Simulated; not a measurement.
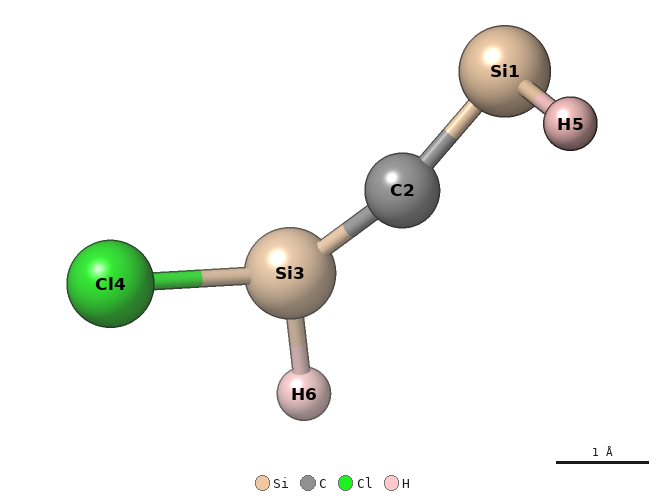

Orthographic view. Atoms fade into the background with distance from the viewer. Charge −1, singlet. Computed geometry: PBE0-D4/def2-TZVPD optimisation. No frequency run is at hand to confirm it as a minimum.

Give the geometry as a Z-matrix, atoms in numerical order, with these reference atoms: 2 to 1; 3 to 2, 1; 4 to 3, 2, 1; 5 to 1, 2, 3; 6 to 3, 2, 1.

```
Si 
C    1   1.739
Si   2   1.685   1   158.7
Cl   3   2.121   2   123.9   1  -104.8
H    1   1.550   2    97.0   3  -177.1
H    3   1.486   2   126.2   1   111.6
```

Timing: a run of the PBE0-D4/def2-TZVPD calculation behind this (6 atoms in its input) needed 2.6 min of wall time on 2 threads of Arm Neoverse V2. The host was shared, and the program was a development build.
